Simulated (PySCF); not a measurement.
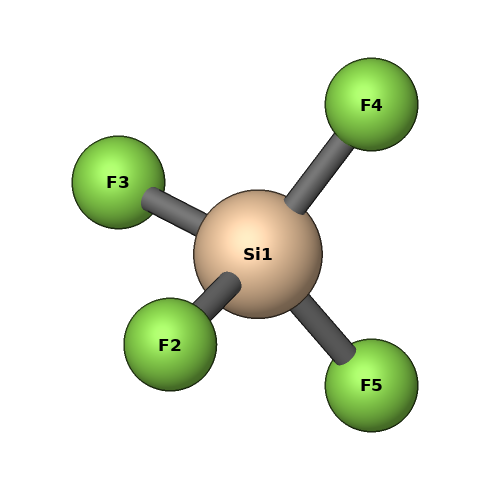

The questions are on Mulliken charges. Computed geometry: PBE0/def2-TZVP optimisation. Properties computed with RKS-based PBE0, Si def2-TZVP, F def2-TZVP; non-relativistic; density fitting (PySCF 2.14.0).

List the Mulliken charges.

| atom | value (e) |
| --- | --- |
| Si1 | 1.04 |
| F2 | −0.26 |
| F3 | −0.26 |
| F4 | −0.26 |
| F5 | −0.26 |

Mulliken values depend strongly on the basis set and can even reverse the polarity of a bond.

Cost: the PySCF run behind this (5 atoms in its input) needed 50 s of wall time on 4 threads of Intel Xeon Platinum 8259CL (Skylake/Cascade Lake). The host was shared with other jobs, which can slow a run.
